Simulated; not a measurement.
## What other settings do to the phonons of SnH2 (model cell, started as CdI2 type)

Wanted: the effect of changed and faulty phonon settings on SnH2 (model cell, started as CdI2 type).

Program: an electronic-structure code. Level of theory: DFT PBEsol, scalar-relativistic, plane waves, PAW. Results are calculated unless marked as measured.

The structure was built from a prototype and need not be the compound's stable phase.

## Step 1: The structure

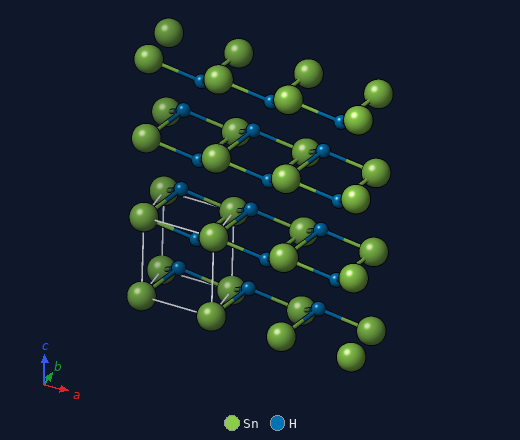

The cell as given, slightly off an axis (tin green, hydrogen blue). 3×1×3 cells are drawn. Bonds to atoms that aren't drawn are left out. Some periodic images of atoms are drawn too.

## Step 2: Zone-centre response

The cell comes from relaxations at this level that are not shown. The zone centre comes first: it holds the modes that light can see, as far as symmetry allows. No field response is asked, since the mesh shows no gap.

input.yaml reads:

```yaml
crystal:
  lattice:
    - [3.5965558943, 0.0, 0.0]
    - [-1.7982779471, 3.1147087706, 0.0]
    - [0.0, 0.0, 3.1406510309]
  atoms:
    - { symbol: Sn, position: [0.0, 0.0, 0.0] }
    - { symbol: H, position: [0.3333333333, 0.6666666667, 0.219013677] }
    - { symbol: H, position: [0.6666666667, 0.3333333333, 0.780986323] }
kpoints:
  mp_grid: { grid: [15, 15, 16] }
hamiltonian:
  xc: pbesol
scf:
  occupations: { method: methfessel_paxton, width: 0.2 }
output:
  eigenvalues: true
phonons:
  method: dfpt
```

Launch:

```sh
$ dft run input.yaml --threads 4 --pin off --max-ram 7168MiB --backend cpu --events-out ev --progress --plain --runs-dir out
```

Numbers of over 12 decimals in the logs are rounded to 6 here.

What it wrote:

```text
Engine: dft, aarch64-unknown-linux-gnu
Pseudopotentials: kind: paw
Pseudopotential: Sn, paw, valence charge 14, recommended cutoff 420 eV (normal), Sn.paw
Pseudopotential: H, paw, valence charge 1, recommended cutoff 420 eV (normal), H.paw
Functional definition: PBEsol
  exchange = pbesol_x
  correlation = pbesol_c
Crystal: 3 atoms, lattice volume = 35.182 Å³
Basis set: ecut = 420 eV, 659 PW (Γ), exchange–correlation on 50×50×48 points (8 copies of the dense FFT grid, shifted against one another)
Bands: 12, of which v1, the nominal top of the filled ones, is band 8 counted from 1 (7 counted from 0)
Symmetry: 12 space group operations
k-points: 968 of 3600 (irreducible under 2 space group operations, time reversal used)
Non-local potential: Sn, projectors of the file, l = 0: 2, l = 1: 2, l = 2: 2, l = 3: 2
Non-local potential: H, projectors of the file, l = 0: 2, l = 1: 1
PAW form: soft (Blöchl's): semilocal exchange-correlation on the pseudo side does not see the compensation charge
PAW frozen core: Sn, regenerated for the run's functional, and the local potential with it (the file was generated under x = pbe(κ = 0.804, μ = 0.219515), c = pbe(β = 0.066725))
PAW one-centre angular grid: Sn, 590 points (default); XC on 64 Gauss nodes
PAW one-centre angular grid: H, 110 points (default); XC on 64 Gauss nodes
Initial density: superposition of atomic densities (neutral atoms: chi_scale 0, normalization atom), corrected by the library's trained network
Initial wavefunctions: pseudopotential atomic-orbital guess
Functional: x = pbesol(κ = 0.804, μ = 0.123457), c = pbesol(β = 0.046)
SCF iter   1: F=—  HF=-5979.805763 eV  |F-HF|=—  |Δ(HF+E_count)|=         —  Δρ=7.45e-3  dr2=1.64e-2  ethr=1.77e-3  ⟨swp⟩=4.9  Hψ=61258  notcnv=0
preconditioner: auto → none  [metal: Δε(μ)=0.041 eV  Ē_g=20.446 eV  σ=0.200 eV  W_gap=0.17  n_scr=8 (ndim 8)  ℏωp=25.0 eV  f_vac=0.000  D(μ)=0.42/eV (n_scr^D=0)  sad-step TF]
SCF iter   2: F=—  HF=-5979.800511 eV  |F-HF|=—  |Δ(HF+E_count)|=   5.25e-3  S|Δr|=    0.00e0  Δρ=3.87e-3  dr2=5.03e-3  ethr=1.02e-4  ⟨swp⟩=1.2  Hψ=19781  notcnv=0
SCF iter   3: F=—  HF=-5979.798636 eV  |F-HF|=—  |Δ(HF+E_count)|=   1.88e-3  S|Δr|=    0.00e0  Δρ=4.86e-4  dr2=3.82e-5  ethr=3.15e-5  ⟨swp⟩=2.8  Hψ=18420  notcnv=0
SCF iter   4: F=—  HF=-5979.798636 eV  |F-HF|=—  |Δ(HF+E_count)|=   7.57e-8  S|Δr|=    0.00e0  Δρ=2.72e-4  dr2=2.52e-5  ethr=2.39e-7  ⟨swp⟩=2.0  Hψ=19341  notcnv=0
SCF iter   5: F=—  HF=-5979.798620 eV  |F-HF|=—  |Δ(HF+E_count)|=   1.55e-5  S|Δr|=    0.00e0  Δρ=3.47e-5  dr2=3.60e-7  ethr=1.57e-7  ⟨swp⟩=2.0  Hψ=19087  notcnv=0
SCF iter   6: F=—  HF=-5979.798620 eV  |F-HF|=—  |Δ(HF+E_count)|=   1.47e-7  S|Δr|=    0.00e0  Δρ=1.12e-5  dr2=2.85e-8  ethr=2.25e-9  ⟨swp⟩=2.0  Hψ=19257  notcnv=0
SCF iter   7: F=—  HF=-5979.798620 eV  |F-HF|=—  |Δ(HF+E_count)|=   1.69e-8  S|Δr|=    0.00e0  Δρ=2.21e-6  dr2=1.18e-9  ethr=1.78e-10  ⟨swp⟩=2.1  Hψ=17686  notcnv=0
SCF iter   8: F=-5979.798620 eV  HF=-5979.798620 eV  |F-HF|=0.00e0  |Δ(HF+E_count)|=  6.75e-10  S|Δr|=    0.00e0  Δρ=1.47e-7  dr2=3.19e-12  ethr=1.00e-12  ⟨swp⟩=5.1  Hψ=56117  notcnv=0
SCF 1 converged in 8 iterations: F = -5979.798620 eV  dr2 = 3.19e-12
  greatest PAW one-centre occupation: 0.992 electrons in one spin orbital (limit 2), on the Sn atom at site 0 (counted from 0), in its partial waves of l = 2
DFPT response loops at Γ: preconditioner auto → Kerker (q_TF=auto, 2.393 Å⁻¹) (partly filled bands, converged f_vac=0.000); β = 1.00, the filter's whole step (`scf.mixing.beta` (0.50) is not read by the response loops under this deck's `scf.mixing.preconditioner`; to damp them name `kerker` or `kerker_dos`, under which they read `scf.mixing.beta`, and type it under 1.00, their step now; both keys bind the ground state too); Broyden in place of MSR1
SCF converged after 8 iterations
Stability not checked: this state was not tested for a lower state beside it, because cold or Methfessel-Paxton smearing, or corrected tetrahedra, fill the levels in a way that the test cannot read (fill_not_monotonic; see scf.lower_state_search)
Free energy (F): -5979.798620 eV
Harris-Foulkes:  -5979.798620 eV  (|F-HF|=0.00e0)
Internal energy: -5979.798292 eV  (E = F + TS)
E sigma→0 (E₀):  -5979.798538 eV
Entropy (-TS):   -0.000328 eV (-0.109 meV/atom)
Fermi energy:    8.289051 eV
Step filling:    the computed levels leave a gap of 0.0032 eV = 0.0 smearing widths at the electron count; against every level under it full and every level over it empty, smearing changes F+E_penalty+E_count by -0.329 meV and its σ→0 estimate by -0.247 meV
--- Per-component energies (eV) ---
  E_band       = -109.298357
  E_kinetic    = 212.322686
  E_local      = -957.600477  (includes V_loc(G=0)·N_el)
  E_nonlocal   = -28.051175
  E_hartree    = 568.912312
  E_xc         = -396.830852
  E_vxc        = -119.731393  (∫ρ·V_xc dr)
  E_paw        = -4064.961152  (= ΣΔE_a)
  E_vpaw       = -354.060427  (= ΣTr[D̂ρ^β])
  E_aug_tail   = -0.002145  (compensation charges beyond the density's cutoff)
  E_ewald      = -1313.872329
  E_core_change = 0.284840  (= ΣΔE_core)
  E_smearing   = -0.000328  (= −TS)
  E_closure    = 0.000000  (closes the sum)
  Σ components = -5979.798620   (vs F -5979.798620, Δ=0.00e0)
--- Band table (eV; the first three rows and the last of 968) ---
  k-point 0: bands = [... 4 lower, -12.9443, -3.2824, 7.5550, 11.8186, 12.2061, 12.2061, 14.6591, 16.1721]
  k-point 1: bands = [... 4 lower, -12.9477, -3.2266, 7.4214, 11.8319, 12.2678, 12.2678, 13.8579, 16.5515]
  k-point 2: bands = [... 4 lower, -12.9572, -3.0595, 7.0040, 11.8402, 12.4498, 12.4498, 12.9677, 16.6984]
  k-point 967: bands = [... 4 lower, -12.9598, -0.6368, 3.6455, 4.7946, 12.2186, 14.9200, 15.9457, 18.4466]
--- Phonons (Γ-DFPT): 4 representative perturbations + reference, on 968 of 3600 k-points (Σ response iterations 13) ---
  k mesh reduced under 2 symmetry operations, with k and −k counted as one. Each operation leaves every solved perturbation unchanged. A smaller set is not used because it would not reduce the number of displacements times k-points to solve
  ASR residual: 2.560e-4 → 0.000e0 eV/Å²; symmetrization residual: 1.095e-6 eV/Å²
  ASR residual per site (eV/Å²): 2.56e-4 3.95e-5 3.95e-5
  Γ frequencies (cm⁻¹): -280.57 -280.57 0.00 0.00 0.00 454.36 780.91 815.16 815.16
  non-analytic LO–TO correction: not included (Born effective charges unavailable; polar crystals: no LO–TO splitting at Γ)
```

Elapsed: 35 s, on 4 threads of Arm Neoverse V2, shared host; peak memory 1.4 GiB.

Numbers from this step:

| Quantity | Value |
| --- | --- |
| volume per atom | 11.73 Å³ |
| gap on the k-mesh | 0 eV |
| sum-rule residual before enforcement | 2.56e-4 eV/Å² |
| point group | -3m |
| highest optical mode at the zone centre (no LO-TO term) | 815.2 cm⁻¹ |
| lowest optical zone-centre mode | -280.6 cm⁻¹ |

Patterns of degenerate modes are one choice out of their space. Modes at Γ, with each element's share of the kinetic energy (negative means imaginary):

| mode | frequency (cm⁻¹) | symmetry | Sn % | H % |
| --- | --- | --- | --- | --- |
| 1 | -280.6 | Eu | 2 | 98 |
| 2 | -280.6 | Eu | 2 | 98 |
| 3 | 0.0 | acoustic | 98 | 2 |
| 4 | 0.0 | acoustic | 98 | 2 |
| 5 | 0.0 | acoustic | 98 | 2 |
| 6 | 454.4 | A2u | 2 | 98 |
| 7 | 780.9 | A1g | 0 | 100 |
| 8 | 815.2 | Eg | 0 | 100 |
| 9 | 815.2 | Eg | 0 | 100 |

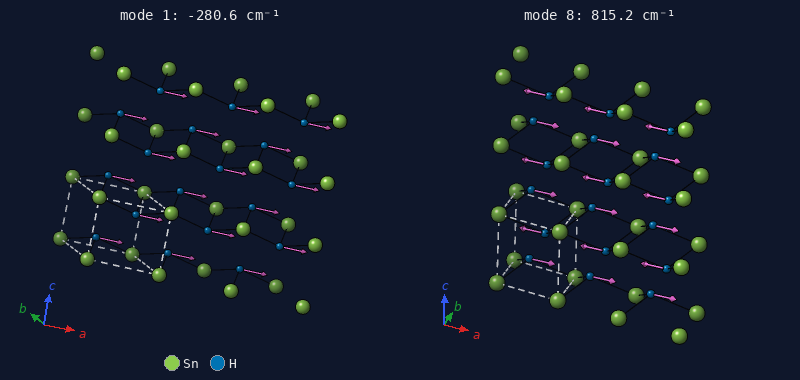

Displacement patterns of modes 1 and 8 at Γ; arrows are exaggerated. Bonds to atoms that aren't drawn are left out. 3×1×3 cells are drawn. Some periodic images of atoms are drawn too.

Before it was imposed, the acoustic sum rule was missed by 2.6e-4 eV/Å². Small misses are needed for a sound result but don't prove that mesh and cutoff are converged. The lowest optical mode is imaginary, 280.6i cm⁻¹, so the energy falls along it.

## Step 3: Response at finite wavevector

Stability and thermal properties need the whole zone. Linear response on a 3×3×4 q mesh gives force constants as far as a supercell of that size would.

Edit input.yaml of step 2 so:

```diff
@@ -19 +19,9 @@
   method: dfpt
+  qmesh: [3, 3, 4]
+  temperatures: { t_max: 1000, t_step: 50 }
+  qpath:
+    path:
+      - [[0.0, 0.0, 0.0], [0.5, 0.0, 0.0], [0.33333333, 0.33333333, 0.0], [0.0, 0.0, 0.0], [0.0, 0.0, 0.5], [0.5, 0.0, 0.5], [0.33333333, 0.33333333, 0.5], [0.0, 0.0, 0.5]]
+      - [[0.5, 0.0, 0.5], [0.5, 0.0, 0.0]]
+      - [[0.33333333, 0.33333333, 0.5], [0.33333333, 0.33333333, 0.0]]
+    npoints: 10
```

What it wrote:

```text
Warning: phonons: the dynamical matrix that this run interpolates holds no multipole term above the dipole-dipole one, and a site of this crystal is no centre of inversion, so its interpolated transverse optical and acoustic branches and sound speeds can stay off near Gamma, and the density of states and the thermodynamics with them. What a run solves at a wave vector of phonons.qpoints, Gamma apart, where the deck admits one, is free of this, and under fd what a larger phonons.supercell samples
[...]
Crystal: 3 atoms, lattice volume = 35.182 Å³
Basis set: ecut = 420 eV, 659 PW (Γ), exchange–correlation on 50×50×48 points (8 copies of the dense FFT grid, shifted against one another)
Bands: 12, of which v1, the nominal top of the filled ones, is band 8 counted from 1 (7 counted from 0)
Symmetry: 12 space group operations
k-points: 376 of 3600
[...]
SCF iter   1: F=—  HF=-5979.805767 eV  |F-HF|=—  |Δ(HF+E_count)|=         —  Δρ=7.45e-3  dr2=1.64e-2  ethr=1.77e-3  ⟨swp⟩=4.9  Hψ=23819  notcnv=0
[...]
SCF iter   8: F=-5979.798620 eV  HF=-5979.798620 eV  |F-HF|=1.82e-12  |Δ(HF+E_count)|=  6.30e-10  S|Δr|=    0.00e0  Δρ=1.37e-7  dr2=2.77e-12  ethr=1.00e-12  ⟨swp⟩=5.2  Hψ=21824  notcnv=0
SCF 1 converged in 8 iterations: F = -5979.798620 eV  dr2 = 2.77e-12
[...]
iter 1 solved again at ethr=1.36e-7 eV; its pass at ethr=3.10e-3 eV (dr2=2.17e-5 eV) is discarded
SCF iter   1: F=—  HF=-5979.798620 eV  |F-HF|=—  |Δ(HF+E_count)|=         —  Δρ=4.33e-7  dr2=8.88e-11  ethr=1.36e-7  ⟨swp⟩=2.9  Hψ=35371  notcnv=0
eigensolver tolerance schedule: the retry pair's looser diagonalisation over-reported the residual by 244275.05 of it (diagonalisation noise at an unbounded share of the residual, at the tolerance the schedule requests for it); recorded, not acted on — ethr = c·dr2/N_el stays at c = 1.0e-1
[...]
SCF iter   2: F=—  HF=-5979.798620 eV  |F-HF|=—  |Δ(HF+E_count)|=   2.50e-8  S|Δr|=    0.00e0  Δρ=4.25e-7  dr2=7.58e-11  ethr=1.00e-12  ⟨swp⟩=3.5  Hψ=10696  notcnv=0
[...]
SCF iter   4: F=-5979.798620 eV  HF=-5979.798620 eV  |F-HF|=9.09e-13  |Δ(HF+E_count)|=  1.18e-11  S|Δr|=    0.00e0  Δρ=5.36e-8  dr2=1.06e-12  ethr=1.00e-12  ⟨swp⟩=3.1  Hψ=13729  notcnv=0
SCF 2 converged in 4 iterations: F = -5979.798620 eV  dr2 = 1.06e-12
phonons: the bands overlap, so this run is a metal and interpolates without the dipole-dipole term. If the crystal is really an insulator or semiconductor, its LO-TO splitting is missing
NSCF: frozen V_eff on 376 k-points
WARN: eigensolver did not converge in 5 slots of this pass, the one above among them; of largest residual over every band (k=8): 1 band(s) unlocked (lowest unlocked band 11, counted from 0; max residual 3.19e-4 eV among the unlocked bands, 3.19e-4 eV over every band); of lowest unlocked band (k=7): band 11
[...]
DFPT response loops at q = (0, 0, 0) (fractional): preconditioner auto → Kerker (q_TF=auto, 2.393 Å⁻¹) (partly filled bands, converged f_vac=0.000); β = 1.00, the filter's whole step (`scf.mixing.beta` (0.50) is not read by the response loops under this deck's `scf.mixing.preconditioner`; to damp them name `kerker` or `kerker_dos`, under which they read `scf.mixing.beta`, and type it under 1.00, their step now; both keys bind the ground state too); Broyden in place of MSR1
[...]
SCF converged after 8 iterations
[...]
Free energy (F): -5979.798620 eV
[...]
Internal energy: -5979.798292 eV  (E = F + TS)
E sigma→0 (E₀):  -5979.798538 eV
Entropy (-TS):   -0.000328 eV (-0.109 meV/atom)
Fermi energy:    8.289051 eV
[...]
--- Band table (eV; the first three rows and the last of 376) ---
  k-point 0: bands = [... 4 lower, -12.9443, -3.2824, 7.5550, 11.8186, 12.2061, 12.2061, 14.6591, 16.1721]
  k-point 1: bands = [... 4 lower, -12.9477, -3.2266, 7.4214, 11.8319, 12.2678, 12.2678, 13.8579, 16.5515]
  k-point 2: bands = [... 4 lower, -12.9572, -3.0595, 7.0040, 11.8402, 12.4498, 12.4498, 12.9677, 16.6984]
  k-point 375: bands = [... 4 lower, -12.8666, 4.1874, 4.1874, 4.2354, 6.7005, 10.1335, 10.1335, 19.9103]
--- Phonons (Γ-DFPT): 4 representative perturbations + reference (Σ response iterations 13) ---
  ASR residual: 2.372e-4 → 0.000e0 eV/Å²; symmetrization residual: 2.972e-7 eV/Å²
  ASR residual per site (eV/Å²): 2.37e-4 3.72e-5 3.72e-5
  Γ frequencies (cm⁻¹): -280.57 -280.57 0.00 0.00 0.00 454.36 780.91 815.16 815.16
--- Phonons (arbitrary-q DFPT): 10 irreducible q on the 3×3×4 mesh ---
  q = [0.0000, 0.0000, 0.0000] (star 1, of the zone-centre solve; hermiticity 3.95e-7, symmetrization 2.06e-10): -280.57 -280.57 -0.00 0.00 0.00 454.36 780.91 815.16 815.16
  q = [0.0000, 0.0000, 0.2500] (star 2, 4 solved perturbations in 5312 linear systems a pass and spin channel, the states on 1920 of 3600 k-point pairs; hermiticity 1.37e-7, symmetrization 4.61e-9): -106.88 -106.88 76.03 117.49 117.49 564.43 775.29 780.35 780.35
[...]
q = [0.0000, 0.3333, 0.0000] (star 6, 6 solved perturbations on 1920 of 3600 k-point pairs; hermiticity 6.54e-8, symmetrization 2.65e-10): 23.69 25.71 128.12 435.23 458.24 504.01 650.81 790.73 801.76
[...]
sum rule: each row above includes the acoustic sum rule's correction from the zone centre's row sums; it moved no ω² by more than (3.17 cm⁻¹)²
  mesh force constants: q→R imaginary residual 0.00e0; ASR residual 2.372e-4 → 0.000e0 eV/Å²; symmetrization residual 2.220e-15 eV/Å²
  interpolated dispersion: 93 rows × 9 modes
  density of states and harmonic sums: on the 21×21×20 q-mesh, interpolated from the force constants of a 3×3×4 supercell (no non-analytic term)
  largest difference from the sums on the solved wave vectors: F 4.25e-2 eV, S 5.44e-5 and C_V 1.44e-5 eV/K
  zero-point energy: 0.226461 eV/cell   skipped modes (ω ≤ 0): 801, of them read as no rigid motion or as one in doubt: 798 (8.866e-1 modes/cell left out, lowest -580.59 cm⁻¹)   left out of the sums: 9.86e-2 of the cell's modes: C_V's classical limit lies that fraction below 3 k_B per atom; for a crystal, a wire or a layer, F and S can be off by more, and a phonons.interpolated_qmesh denser along its periods is the remedy for the sampling
```

Elapsed: 9.6 min, on 4 threads; peak memory 3.6 GiB; 37 min of CPU time.

Numbers from this step:

- sum-rule residual before enforcement: 2.37e-4 eV/Å²
- lowest frequency on the path: -580.6 cm⁻¹
- highest frequency on the path or at a solved wavevector: 856.4 cm⁻¹
- lowest mode on the q mesh (acoustic modes at Γ apart): -580.6 cm⁻¹

Frequencies (cm⁻¹) solved at each irreducible wavevector; negative means imaginary. Frequencies by wavevector, by row:

| q in reciprocal lattice units | star | mode 1 | mode 2 | mode 3 | mode 4 | mode 5 | mode 6 | mode 7 | mode 8 | mode 9 |
| --- | --- | --- | --- | --- | --- | --- | --- | --- | --- | --- |
| 0 0 0 | 1 | -280.6 | -280.6 | 0 | 0 | 0 | 454.4 | 780.9 | 815.2 | 815.2 |
| 0 0 0.25 | 2 | -106.9 | -106.9 | 76 | 117.5 | 117.5 | 564.4 | 775.3 | 780.4 | 780.4 |
| 0 0 -0.5 | 1 | -61.2 | -61.2 | 120.8 | 314.3 | 314.3 | 681 | 762.1 | 796.9 | 796.9 |
| 0 0.3333 0 | 6 | 23.7 | 25.7 | 128.1 | 435.2 | 458.2 | 504 | 650.8 | 790.7 | 801.8 |
| 0 0.3333 0.25 | 6 | -23.6 | 69.3 | 112.1 | 337.4 | 504 | 555.3 | 677 | 779.8 | 791 |
| 0 0.3333 -0.5 | 6 | -36.4 | 92.8 | 123.4 | 450.6 | 490.8 | 547.2 | 712.1 | 744.5 | 802.3 |
| 0 0.3333 -0.25 | 6 | -20.6 | 57.4 | 125.7 | 317.6 | 518.3 | 550.7 | 694.1 | 754.7 | 783.3 |
| 0.3333 0.3333 0 | 2 | -580.6 | 14.1 | 110.4 | 110.4 | 481.5 | 481.5 | 693.9 | 719.5 | 719.5 |
| 0.3333 0.3333 0.25 | 4 | -215.1 | 97.9 | 97.9 | 102.3 | 414.6 | 414.6 | 670.6 | 741.1 | 741.1 |
| 0.3333 0.3333 -0.5 | 2 | -54 | 74.4 | 74.4 | 311.5 | 339.1 | 339.1 | 667.5 | 753.6 | 753.6 |

Symmetry leaves 10 wavevectors to solve. The lowest mode among them, the acoustic zeros apart, lies at q = (0.333, 0.333, 0) and is imaginary, 580.6i cm⁻¹, so the energy falls along it.

## Step 4: Test: finite displacements in the unit cell alone

The change under test: finite displacements in the unit cell alone. Against the base run the input also has a cap on SCF iterations.

input.yaml, the sections that differ from step 3:

```yaml
scf:
  occupations: { method: methfessel_paxton, width: 0.2 }
  max_iter: 80
phonons:
  method: fd
# crystal, kpoints, hamiltonian, output: as in step 3
```

What it wrote:

```text
Error: invalid value for `phonons.supercell`: required by the finite-displacement method on a deck with neither qmesh nor qpoints — the diagonal repeat sets the real-space truncation of the force constants; set supercell: [n1, n2, n3], or qmesh: [n1, n2, n3] to solve the wavevectors of that mesh each in its own smallest supercell, or method: dfpt for the supercell-free response
```

Wall time 0.02 s (4 threads); peak memory 0.031 GiB.

The program refused the input before any cycle.

The program's message: “Error: invalid value for `phonons.supercell`: required by the finite-displacement method on a deck with neither qmesh nor qpoints — the diagonal repeat sets the real-space truncation of the force cons …”

The fault put into the input: finite displacements without a supercell.

(Part 1 of 2 ends here.)

[Logs are printed without paths, hosts, clocks, repeated set-up lines and the standing remarks that a program may print on its own settings, such as how far it seeks lower states.]

[Hosts, paths, dates, database ids (printed as entryN), source tags and the programs' standing remarks are cut or masked in the printed files.]
